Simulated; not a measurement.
## Electronic structure of C11H23HfN3 in real space

Input file:

```
crystal:
  periodic: [false, false, false]
  atoms:
    - {symbol: Hf, position_ang: [-0.025490, 0.006233, 0.296140]}
    - {symbol: C, position_ang: [-1.242484, -0.088116, 2.542273]}
    - {symbol: C, position_ang: [-0.561165, 1.164958, 2.545603]}
    - {symbol: C, position_ang: [0.838744, 0.901580, 2.587222]}
    - {symbol: C, position_ang: [1.024262, -0.514880, 2.616327]}
    - {symbol: C, position_ang: [-0.261513, -1.126584, 2.591251]}
    - {symbol: H, position_ang: [-2.330532, -0.236371, 2.520716]}
    - {symbol: H, position_ang: [-1.029439, 2.156836, 2.519825]}
    - {symbol: H, position_ang: [1.630658, 1.661383, 2.604717]}
    - {symbol: H, position_ang: [1.987795, -1.039302, 2.652455]}
    - {symbol: H, position_ang: [-0.468842, -2.203868, 2.612890]}
    - {symbol: N, position_ang: [1.892958, -0.009400, -0.499797]}
    - {symbol: C, position_ang: [2.047433, -0.545143, -1.846108]}
    - {symbol: C, position_ang: [3.173359, 0.404992, 0.035171]}
    - {symbol: H, position_ang: [2.456685, 0.220064, -2.552197]}
    - {symbol: H, position_ang: [1.073596, -0.889362, -2.250076]}
    - {symbol: H, position_ang: [2.751961, -1.414150, -1.872511]}
    - {symbol: H, position_ang: [3.075588, 0.820267, 1.055758]}
    - {symbol: H, position_ang: [3.902644, -0.443126, 0.081516]}
    - {symbol: H, position_ang: [3.650399, 1.194066, -0.598105]}
    - {symbol: N, position_ang: [-0.927816, 1.609710, -0.648066]}
    - {symbol: C, position_ang: [-2.280991, 2.008177, -0.318171]}
    - {symbol: C, position_ang: [-0.300918, 2.521591, -1.584477]}
    - {symbol: H, position_ang: [-2.329395, 3.022622, 0.154166]}
    - {symbol: H, position_ang: [-2.753975, 1.291429, 0.387479]}
    - {symbol: H, position_ang: [-2.936668, 2.044745, -1.223686]}
    - {symbol: H, position_ang: [0.725899, 2.185385, -1.830006]}
    - {symbol: H, position_ang: [-0.876257, 2.593627, -2.541022]}
    - {symbol: H, position_ang: [-0.228799, 3.562488, -1.178474]}
    - {symbol: N, position_ang: [-0.942547, -1.598677, -0.645323]}
    - {symbol: C, position_ang: [-0.462720, -2.940629, -0.383200]}
    - {symbol: C, position_ang: [-2.087356, -1.586021, -1.532011]}
    - {symbol: H, position_ang: [-1.222618, -3.583836, 0.130821]}
    - {symbol: H, position_ang: [0.445007, -2.924732, 0.259181]}
    - {symbol: H, position_ang: [-0.177605, -3.472061, -1.325859]}
    - {symbol: H, position_ang: [-2.412504, -0.546538, -1.735978]}
    - {symbol: H, position_ang: [-1.854388, -2.064441, -2.517280]}
    - {symbol: H, position_ang: [-2.962985, -2.142946, -1.111154]}
basis:
  gaussian: {orbitals: def2-TZVP, fitting: {mean_field: def2-universal-jkfit}, initial_orbitals: start.molden}
hamiltonian: {xc: pbe0, dispersion: d4}
scf: {omitted_lower_state_checks: [starts]}
output: {forces: true, orbitals: {seedname: orbitals}}
```

Command:

```sh
dft run in.yaml --threads 2 --pin off --events-out ev --progress --plain --max-ram 22528MiB --backend cuda --devices 0, --max-vram 18GiB
```

Geometry: PBE-D4/def2-SVP; core potentials replace the inner electrons of Hf; not at a stationary point (largest force 0.6 eV/Å).

Method: RKS PBE0-D4/def2-TZVP.

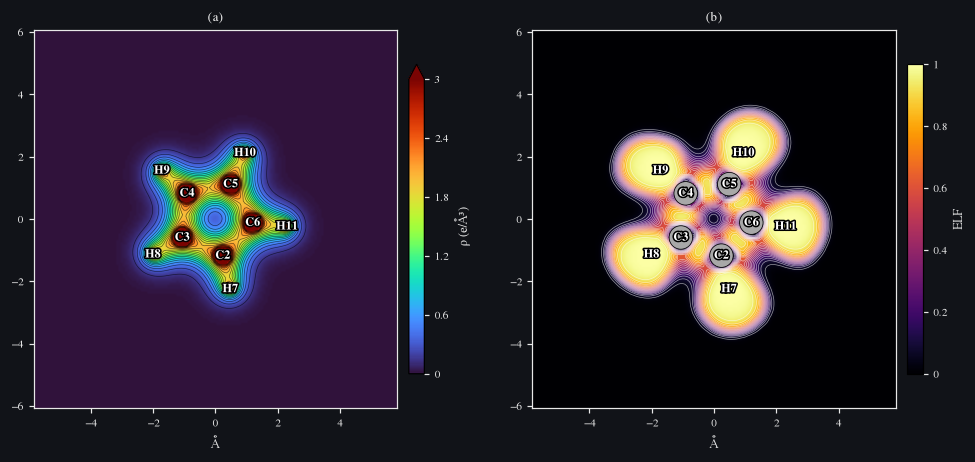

Figure 1. (a) electron density; (b) electron localisation function on the plane of atoms C3, C4 and C5. Grey discs cover the atomic cores in the ELF map.

**Read the bonding off the picture.**

Atoms in the plane: C and H.
C–C (1.42 Å): ρ at the midpoint is about 2 e/Å³; the ELF peaks at about 0.95 between the atoms, as expected for a covalent bond.
C–H (1.10 Å): ρ is about 2 e/Å³ halfway; the ELF climbs to about 1 towards the hydrogen, as it does in any bond to H: a covalent bond by its length.

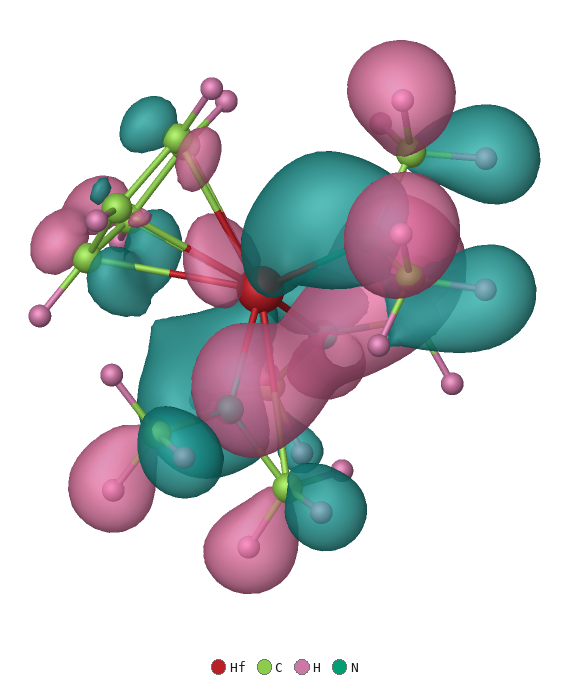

Figure 2. The HOMO−1 at ±0.06 Å⁻³ᐟ² (teal and pink are the two phases), seen at an oblique angle.

**Where does this orbital lie, and at what energy?**

By Hirshfeld shares it lies mainly on N21 (about 35 %), N12 (about 15 %) and Hf1 (about 10 %). Its energy is −5.96 eV.

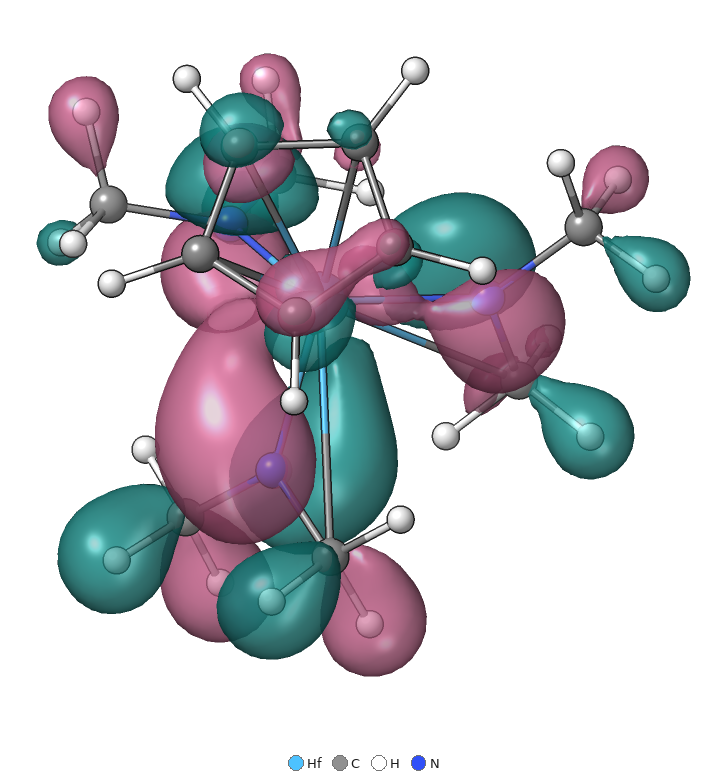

Figure 3. The HOMO at ±0.08 Å⁻³ᐟ² (teal and pink are the two phases), seen at an oblique angle.

**Describe this orbital and give its energy.**

It lies mainly on N30 (about 30 %), N12 (about 10 %), N21 (about 10 %) and Hf1 (about 10 %). Its energy is −5.63 eV.

The PBE0-D4/def2-TZVP single point behind this (38 atoms in its input) took 5 s on one NVIDIA H100 GPU, with 2 threads of AMD EPYC 7R13. The host and GPU were shared, so the time is rough. The program was a development build.
